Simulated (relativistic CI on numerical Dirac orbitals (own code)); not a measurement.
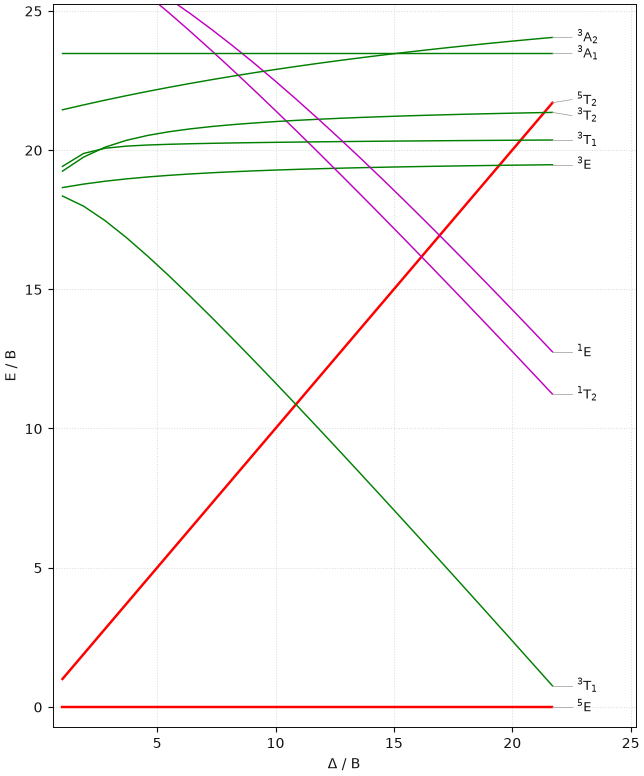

Energies of the terms of d⁶ in a tetrahedral field as Δ is swept, with B = 760 cm⁻¹, C = 2,750 cm⁻¹. Parametric ligand-field model of a d shell (Racah B and C, crystal field, no spin-orbit coupling), computed by exact diagonalisation. Parity subscripts are left off.

### Describe the ground state along the sweep.

The ground term is ⁵E over the whole range. At Δ/B = 15.4 the lowest spin-allowed transitions from ⁵E go to ⁵T₂ at 11,700 cm⁻¹ (855 nm).
